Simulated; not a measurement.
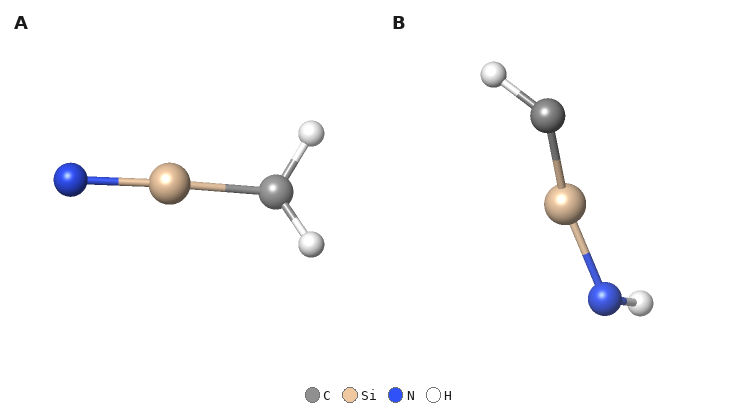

2 stationary structures of one formula. Charge −1, singlet. Geometries: PBE-D4/def2-SVPD. Electronic energies: PBE-D4/def2-SVPD, without zero-point energy. No frequency run is at hand to confirm each as a minimum.

### Rank them by energy, lowest first.

A is lowest; B lies 4.9 kcal/mol above it (C1).

Of two timed runs behind this (inputs of 5 atoms), the shorter took 7.5 s of wall time and the longer 23 s, on 2 threads of Arm Neoverse V1. The hosts were shared with other jobs. The program was a development build.
